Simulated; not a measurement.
# CH$_{4}$GeS: what the fields show

Input file:

```
crystal:
  periodic: [false, false, false]
  atoms:
    - symbol: C
      position_ang: [-0.532069, 2.156469, -0.184479]
    - symbol: Ge
      position_ang: [-1.276740, 0.326352, -0.474436]
    - symbol: S
      position_ang: [0.040523, -0.115287, -2.226964]
    - symbol: H
      position_ang: [-1.353020, 2.853567, 0.053588]
    - symbol: H
      position_ang: [0.108107, 2.110533, 0.715959]
    - symbol: H
      position_ang: [0.064937, 2.562934, -1.014685]
    - symbol: H
      position_ang: [-0.402820, -1.375391, -2.444194]
basis:
  gaussian:
    orbitals: def2-TZVPD
hamiltonian:
  xc: pbe0
output: {forces: true, orbitals: {seedname: orbitals}}
```

Launched as:

```sh
dft run input.yaml --threads 1 --pin off --max-ram 2610MiB --events-out events.jsonl --progress --plain --runs-dir runs
```

Geometry: r2SCAN-D4/def2-SVP.

All numbers below come from isolated molecule in a Gaussian basis; Kohn-Sham density functional theory, functional PBE0.

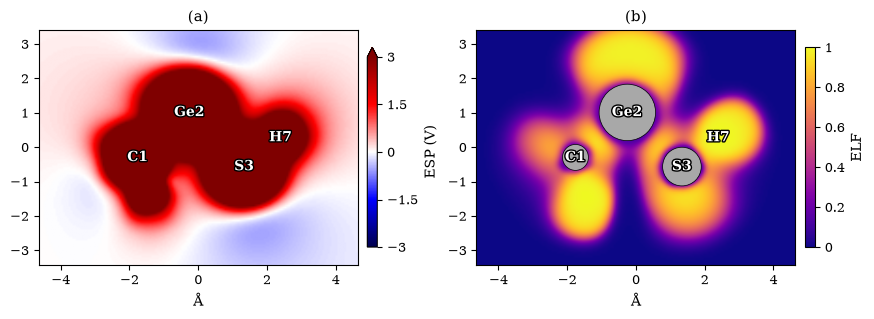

Figure 1. (a) electrostatic potential; (b) ELF on the plane of atoms C1, Ge2 and S3. Grey discs cover the atomic cores in the ELF map.

What does the map show?

Atoms in the plane: C, Ge, S and H. C–Ge (2.00 Å): the ELF peaks at about 0.90 in the valence shell of C, 0.7 Å from its nucleus, and is about 0.70 at the midpoint. Ge–S (2.24 Å): the ELF peaks at about 0.85 in the valence shell of S, 0.9 Å from its nucleus, and is about 0.75 at the midpoint. S–H (1.35 Å): the ELF climbs to about 1 towards the hydrogen, as it does in any bond to H. The ELF also peaks beside S3, away from the bonds: lone-pair regions. In this plane, outside the dense part of the molecule, the potential is most negative (−0.5 V) near Ge2.

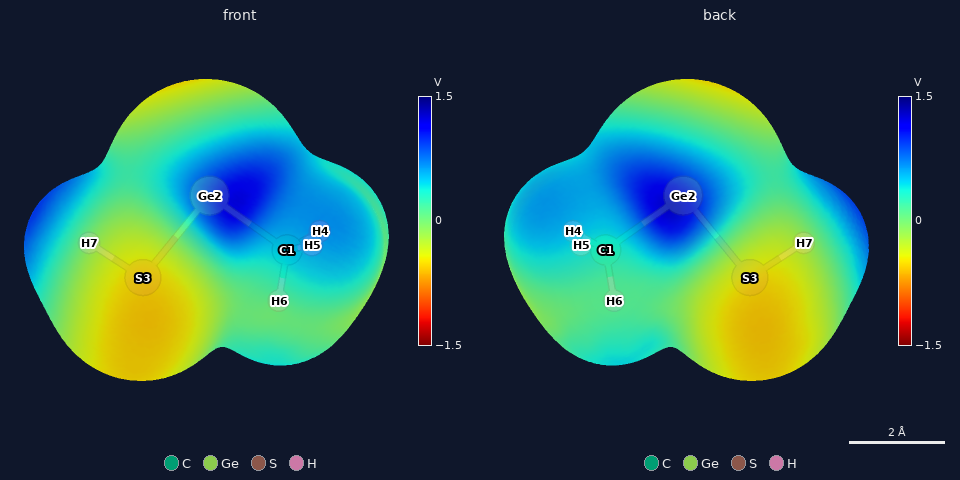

Figure 2. The electrostatic potential painted on the density surface at 0.001 e/bohr³, seen from the front and from behind; the colour scale runs from red (negative) to blue (positive).

Which sites attract a positive test charge, and which a negative one?

A positive charge is drawn to the negative regions and a negative charge to the positive ones. The most negative region (about −0.6 V, or −14 kcal/mol for a unit charge) lies over S3, the most positive (about +1.2 V, or +28 kcal/mol for a unit charge) over Ge2.

How polar is the molecule by this calculation?

Its dipole moment is 0.90 D.

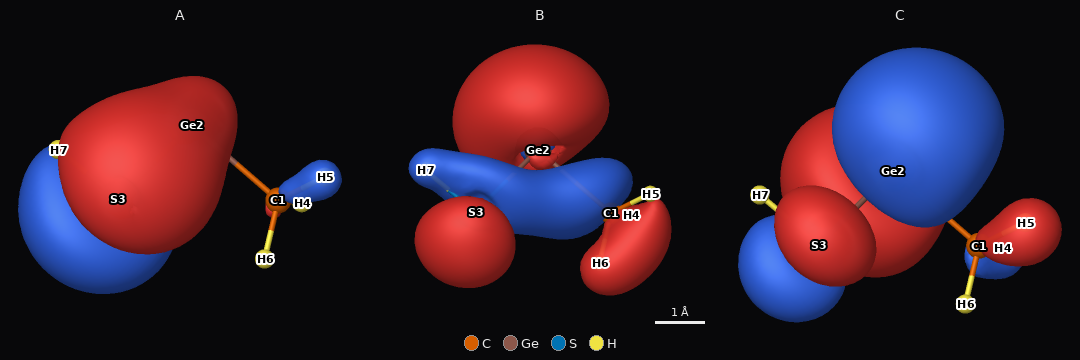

Figure 3. Three frontier orbitals at ±0.08 Å⁻³ᐟ² (blue and red are the two phases), in no order.

Which picture is the HOMO−1, the HOMO and the LUMO?

A is the HOMO−1 (−7.83 eV). By Hirshfeld shares it lies mainly on S3 (about 80 %) and Ge2 (about 15 %); largely a lone pair of S3. B is the HOMO (−6.67 eV). Its weight (Hirshfeld) is mainly on Ge2 (about 60 %), S3 (about 20 %) and C1 (about 15 %). C is the LUMO (−2.24 eV). By Hirshfeld shares it lies mainly on Ge2 (about 75 %) and S3 (about 15 %).

What is the HOMO–LUMO gap?

4.43 eV between the orbital energies.

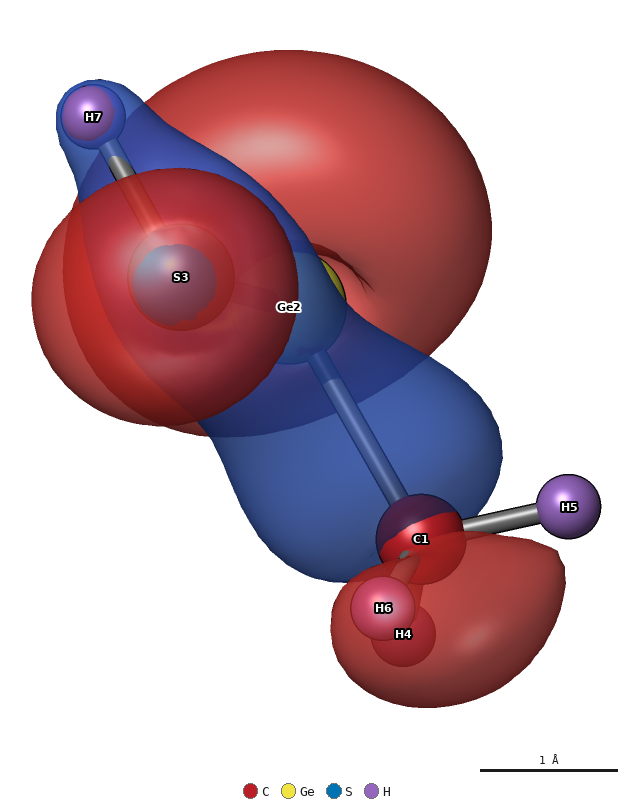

Figure 4. One frontier orbital at ±0.1 Å⁻³ᐟ² (blue and red are the two phases), seen at an oblique angle.

Which orbital is it: HOMO or LUMO?

The HOMO, at −6.67 eV. Its weight (Hirshfeld) is mainly on Ge2 (about 60 %), S3 (about 20 %) and C1 (about 15 %).

Cost: the run behind this (7 atoms in its input) took 6.3 s (wall time) on one thread of Intel Xeon Platinum 8488C (Sapphire Rapids). The host was shared, so the time is rough. The program was a development build.
